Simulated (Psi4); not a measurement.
# C3H6Sn: single-point calculation

- system: C3H6Sn, SMILES C#[C][SnH2][CH3]
- method: TPSSh/def2-TZVP, RKS, core potentials def2 (Psi4 1.11)

The geometry comes from this level: PBE0-D4/def2-TZVP.

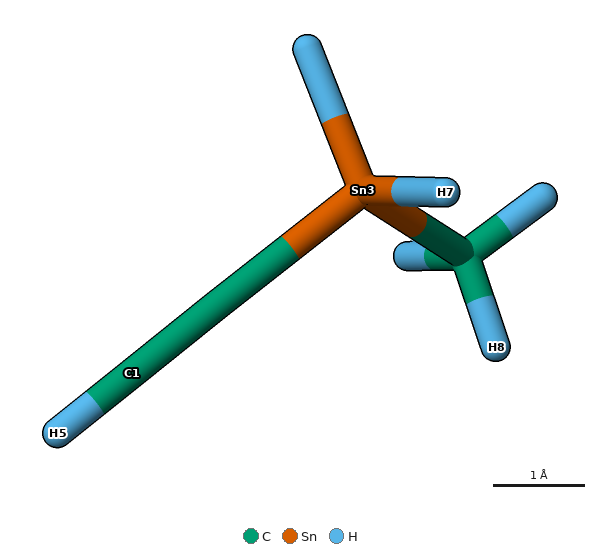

*The input geometry (stick view, seen at a tilt; atoms are numbered from 1 in the order of the input). Sticks mark near contacts.*

Bond lengths as drawn: C–C 1.21 Å, C–H 1.07 to 1.09 Å, C–Sn 2.09 to 2.13 Å and H–Sn 1.71 Å.

**Key numbers**

- outcome: converged
- total energy: −332.124747 hartree
- basis functions: 179
- HOMO: −7.19 eV
- LUMO: −0.29 eV
- dipole moment: 0.99 D
- hardware: 1 thread of AMD EPYC (Zen 5), 16 GiB of memory available, shared host
- wall time: 23 s
- peak memory: 1 GiB

**Input file (run.py)**
```python
import psi4

psi4.set_memory(1600000000)
psi4.set_num_threads(1)
psi4.set_output_file('c3h6sn.out', False)

molecule = psi4.geometry("""
C      2.524000    -0.118200    -1.254200
C      1.421600     0.218900    -0.896600
Sn    -0.488000     0.769500    -0.254800
C     -1.171600    -0.724600     1.104700
H      3.498000    -0.412500    -1.572500
H     -0.356900     2.296100     0.495100
H     -1.483700     0.872400    -1.636100
H     -1.203500    -1.689500     0.599400
H     -2.169100    -0.475900     1.467200
H     -0.487700    -0.787400     1.950700
units angstrom
symmetry c1
""")

psi4.set_options({
    'basis': 'def2-TZVP',
    'scf_type': 'df',
    'guess': 'sad',
})

e_tot = psi4.energy('tpssh', molecule=molecule)
print('E =', round(e_tot, 9))
for k, v in sorted(psi4.core.scalar_variables().items()):
    print(f'{k:45s} {v:18.10f}')
```

Launched with:
```bash
python run.py
```

**Output**
```
Psi4 1.11 release

   => Loading Basis Set <=

    Name: DEF2-TZVP
    Role: ORBITAL
    Keyword: BASIS

    !!!  WARNING: ECP capability is in beta. Please check occupations closely.  !!!

         ---------------------------------------------------------
                                   SCF
                              RKS Reference
                        1 Threads,   1525 MiB Core
         ---------------------------------------------------------

  ==> Geometry <==

    Molecular point group: c1
    Full point group: C1

    Geometry (in Angstrom), charge = 0, multiplicity = 1:

       Center              X                  Y                   Z               Mass
    ------------   -----------------  -----------------  -----------------  -----------------
         C            2.693463142288    -0.640460247958    -0.996154321910    12.000000000000
         C            1.591063142288    -0.303360247958    -0.638554321910    12.000000000000
         SN          -0.318536857712     0.247239752042     0.003245678090   119.902201630000
         C           -1.002136857712    -1.246860247958     1.362745678090    12.000000000000
         H            3.667463142288    -0.934760247958    -1.314454321910     1.007825032230
         H           -0.187436857712     1.773839752042     0.753145678090     1.007825032230
         H           -1.314236857712     0.350139752042    -1.378054321910     1.007825032230
         H           -1.034036857712    -2.211760247958     0.857445678090     1.007825032230
         H           -1.999636857712    -0.998160247958     1.725245678090     1.007825032230
         H           -0.318236857712    -1.309660247958     2.208745678090     1.007825032230

  Running in c1 symmetry.

  Rotational constants: A =      0.27393  B =      0.08345  C =      0.06677 [cm^-1]
  Rotational constants: A =   8212.21767  B =   2501.71335  C =   2001.68916 [MHz]
  Nuclear repulsion =  168.574616853188161

  Charge       = 0
  Multiplicity = 1
  Electrons    = 46
  Nalpha       = 23
  Nbeta        = 23

  ==> Algorithm <==

  SCF Algorithm Type is DF.
  DIIS enabled.
  MOM disabled.
  Fractional occupation disabled.
  Guess Type is SAD.
  Energy threshold   = 1.00e-06
  Density threshold  = 1.00e-06
  Integral threshold = 1.00e-12

  ==> Primary Basis <==

  Basis Set: DEF2-TZVP
    Blend: DEF2-TZVP
    Number of shells: 73
    Number of basis functions: 179
    Number of Cartesian functions: 203
    Spherical Harmonics?: true
    Max angular momentum: 3

  Core potential: DEF2-TZVP
    Number of shells: 4
    Number of ECP primitives: 18
    Number of ECP core electrons: 28
    Max angular momentum: 3

  ==> DFT Potential <==

   => LibXC <=

    Version 7.1.2

   => Composite Functional: TPSSH <=

    TPSSh Hyb-GGA Exchange-Correlation Functional

    Deriv               =              1
    GGA                 =           TRUE
    Meta                =           TRUE

    Exchange Hybrid     =           TRUE
    MP2 Hybrid          =          FALSE

   => Exchange Functionals <=

    0.9000   Tao, Perdew, Staroverov & Scuseria

   => Exact (HF) Exchange <=

    0.1000               HF

   => Correlation Functionals <=

    1.0000   Tao, Perdew, Staroverov & Scuseria

   => LibXC Density Thresholds  <==

    XC_HYB_MGGA_XC_TPSSH:  1.00E-15

   => Molecular Quadrature <=

    Radial Scheme          =       TREUTLER
    Pruning Scheme         =           NONE
    Nuclear Scheme         =       TREUTLER

    Blocking Scheme        =         OCTREE
    BS radius alpha        =              1
    Pruning alpha          =              1
    Radial Points          =             75
    Spherical Points       =            302
    Total Points           =         217198
    Total Blocks           =           1666
    Max Points             =            256
    Max Functions          =            173
    Weights Tolerance      =       1.00E-15

   => Loading Basis Set <=

    Name: (DEF2-TZVP AUX)
    Role: JKFIT
    Keyword: DF_BASIS_SCF

  ==> Integral Setup <==

  DFHelper Memory: AOs need 0.137 GiB; user supplied 0.137 GiB.
  SCF_SUBTYPE=INCORE selected. In-core MEM_DF algorithm will be used.
  Using in-core AOs.

  ==> MemDFJK: Density-Fitted J/K Matrices <==

    J tasked:                   Yes
    K tasked:                   Yes
    wK tasked:                   No
    Memory [MiB]:               139
    Algorithm:                 Core
    Schwarz Cutoff:           1E-12
    Mask sparsity (%):       3.9574
    Fitting Condition:        1E-10

   => Auxiliary Basis Set <=

  Basis Set: (DEF2-TZVP AUX)
    Blend: DEF2-UNIVERSAL-JKFIT
    Number of shells: 157
    Number of basis functions: 551
    Number of Cartesian functions: 696
    Spherical Harmonics?: true
    Max angular momentum: 5

  Cached 33.4% of DFT collocation blocks in 0.674 [GiB].

  Minimum eigenvalue in the overlap matrix is 2.4775831016E-05.
  Reciprocal condition number of the overlap matrix is 3.5295272333E-06.
    Using symmetric orthogonalization.

  ==> Pre-Iterations <==

  SCF Guess: Superposition of Atomic Densities via on-the-fly atomic UHF (no occupation information).

 WARNING: Atomic UHF is not converging! Try casting from a smaller basis or call Rob at CCMST.
   -------------------------
    Irrep   Nso     Nmo
   -------------------------
     A        179     179
   -------------------------
    Total     179     179
   -------------------------

  ==> Iterations <==

                           Total Energy        Delta E     RMS |[F,P]|

   @DF-RKS iter SAD:  -330.27873215982834   -3.30279e+02   0.00000e+00
   @DF-RKS iter   1:  -331.39214369756365   -1.11341e+00   6.75266e-03 ADIIS/DIIS
   @DF-RKS iter   2:  -330.35659797490683    1.03555e+00   9.27285e-03 ADIIS/DIIS
   @DF-RKS iter   3:  -332.00125957316561   -1.64466e+00   2.71773e-03 ADIIS/DIIS
   @DF-RKS iter   4:  -332.09224104858845   -9.09815e-02   1.42933e-03 ADIIS/DIIS
   @DF-RKS iter   5:  -332.12281830076296   -3.05773e-02   3.69011e-04 ADIIS/DIIS
   @DF-RKS iter   6:  -332.12468634907077   -1.86805e-03   6.11109e-05 DIIS
   @DF-RKS iter   7:  -332.12473829242987   -5.19434e-05   2.31863e-05 DIIS
   @DF-RKS iter   8:  -332.12474705390292   -8.76147e-06   4.28594e-06 DIIS
   @DF-RKS iter   9:  -332.12474739518865   -3.41286e-07   1.52051e-06 DIIS
   @DF-RKS iter  10:  -332.12474742703864   -3.18500e-08   1.70784e-07 DIIS
  Energy and wave function converged.

  ==> Post-Iterations <==

   Electrons on quadrature grid:
      Ntotal   =   46.0000123212 ; deviation = 1.232e-05

    Orbital Energies [Eh]
    ---------------------

    Doubly Occupied:

       1A    -10.114437     2A    -10.107536     3A    -10.101207
       4A     -5.022236     5A     -3.376587     6A     -3.375112
       7A     -3.374352     8A     -0.985932     9A     -0.983515
      10A     -0.983242    11A     -0.979659    12A     -0.979608
      13A     -0.718091    14A     -0.678941    15A     -0.531581
      16A     -0.485501    17A     -0.400227    18A     -0.398786
      19A     -0.344343    20A     -0.318224    21A     -0.301688
      22A     -0.266721    23A     -0.264292

    Virtual:

      24A     -0.010785    25A      0.000487    26A      0.012950
      27A      0.018308    28A      0.042846    29A      0.068610
      30A      0.068929    31A      0.080831    32A      0.089924
      33A      0.098829    34A      0.127439    35A      0.129272
      36A      0.136592    37A      0.180010    38A      0.191751
      39A      0.193386    40A      0.200155    41A      0.246086
      42A      0.261417    43A      0.264990    44A      0.290516
      45A      0.301787    46A      0.323830    47A      0.332201
      48A      0.370029    49A      0.379671    50A      0.393882
      51A      0.397438    52A      0.409331    53A      0.427848
      54A      0.433979    55A      0.451883    56A      0.452567
      57A      0.474052    58A      0.577562    59A      0.585068
      60A      0.594701    61A      0.600869    62A      0.618800
      63A      0.644061    64A      0.654737    65A      0.675652
      66A      0.708440    67A      0.716844    68A      0.759022
      69A      0.840969    70A      0.857204    71A      0.879845
      72A      0.891834    73A      0.917033    74A      0.929014
      75A      0.953983    76A      0.983924    77A      0.987841
      78A      0.989975    79A      1.019637    80A      1.039030
      81A      1.067451    82A      1.104429    83A      1.106721
      84A      1.119156    85A      1.126074    86A      1.142626
      87A      1.234848    88A      1.268242    89A      1.373995
      90A      1.433879    91A      1.446012    92A      1.487693
      93A      1.515320    94A      1.522828    95A      1.538670
      96A      1.548927    97A      1.576005    98A      1.632319
      99A      1.634220   100A      1.648601   101A      1.702513
     102A      1.737328   103A      1.743133   104A      1.774633
     105A      1.853909   106A      1.890547   107A      1.914239
     108A      1.956470   109A      2.047627   110A      2.110394
     111A      2.158675   112A      2.170675   113A      2.191576
     114A      2.250806   115A      2.261757   116A      2.318636
     117A      2.331308   118A      2.385051   119A      2.391605
     120A      2.395129   121A      2.400237   122A      2.421041
     123A      2.445789   124A      2.490864   125A      2.518405
     126A      2.526203   127A      2.566977   128A      2.577137
     129A      2.593687   130A      2.598561   131A      2.600442
     132A      2.615794   133A      2.647578   134A      2.755231
     135A      2.817540   136A      2.819279   137A      2.863148
     138A      2.880211   139A      2.882868   140A      2.935730
     141A      2.971587   142A      2.975961   143A      3.011882
     144A      3.012436   145A      3.084557   146A      3.102204
     147A      3.132163   148A      3.154322   149A      3.171853
     150A      3.175305   151A      3.226030   152A      3.302907
     153A      3.316740   154A      3.379593   155A      3.448207
     156A      3.539262   157A      3.553882   158A      3.560721
     159A      3.665246   160A      3.680368   161A      3.786452
     162A      3.795577   163A      3.953925   164A      4.257757
     165A      4.298488   166A      4.307034   167A      4.511009
     168A      4.665352   169A      4.671044   170A      4.826946
     171A      5.372469   172A     22.164674   173A     22.199178
     174A     22.815315   175A     36.628068   176A     36.909965
     177A     37.078815   178A     37.400414   179A    113.688615

    Final Occupation by Irrep:
              A
    DOCC [    23 ]
    NA   [    23 ]
    NB   [    23 ]

  @DF-RKS Final Energy:  -332.12474742703864

   => Energetics <=

    Nuclear Repulsion Energy =            168.5746168531881608
    One-Electron Energy =                -868.6682114618392916
    Two-Electron Energy =                 400.9546797802689184
    DFT Exchange-Correlation Energy =     -32.9858325986564580
    Empirical Dispersion Energy =           0.0000000000000000
    VV10 Nonlocal Energy =                  0.0000000000000000
    Total Energy =                       -332.1247474270386419

Computation Completed

Properties will be evaluated at   0.000000,   0.000000,   0.000000 [a0]

Properties computed using the SCF density matrix

 Multipole Moments:

 ------------------------------------------------------------------------------------
     Multipole            Electronic (a.u.)      Nuclear  (a.u.)        Total (a.u.)
 ------------------------------------------------------------------------------------

 L = 1.  Multiply by 2.5417464519 to convert [e a0] to [Debye]
 Dipole X            :        -21.9512657           21.7326149           -0.2186508
 Dipole Y            :         20.6492488          -20.8534517           -0.2042029
 Dipole Z            :         -2.1889143            2.4409615            0.2520472
 Magnitude           :                                                    0.3911966

 ------------------------------------------------------------------------------------

	total time  =         22 seconds =       0.37 minutes
```

**Standard output**
```
E = -332.124747427
CURRENT ENERGY                                   -332.1247474270
CURRENT REFERENCE ENERGY                         -332.1247474270
DD SOLVATION ENERGY                                 0.0000000000
DFT FUNCTIONAL TOTAL ENERGY                      -332.1247474270
DFT TOTAL ENERGY                                 -332.1247474270
DFT VV10 ENERGY                                     0.0000000000
DFT XC ENERGY                                     -32.9858325987
GRID ELECTRONS ALPHA                               23.0000061606
GRID ELECTRONS BETA                                23.0000061606
GRID ELECTRONS TOTAL                               46.0000123212
NUCLEAR REPULSION ENERGY                          168.5746168532
ONE-ELECTRON ENERGY                              -868.6682114618
PCM POLARIZATION ENERGY                             0.0000000000
PE ENERGY                                           0.0000000000
SCF ITERATION ENERGY                             -332.1247474270
SCF ITERATIONS                                     10.0000000000
SCF TOTAL ENERGY                                 -332.1247474270
TWO-ELECTRON ENERGY                               400.9546797803
XC GRID RADIAL POINTS                              75.0000000000
XC GRID SPHERICAL POINTS                          302.0000000000
XC GRID TOTAL POINTS                           217198.0000000000
```

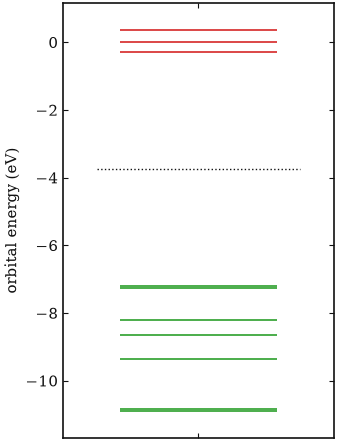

*Orbital energies near the frontier; the dotted line parts filled from empty levels, and levels within 0.02 eV of each other stand side by side.*

Highest filled −7.19 eV, lowest empty −0.29 eV, 6.90 eV apart.
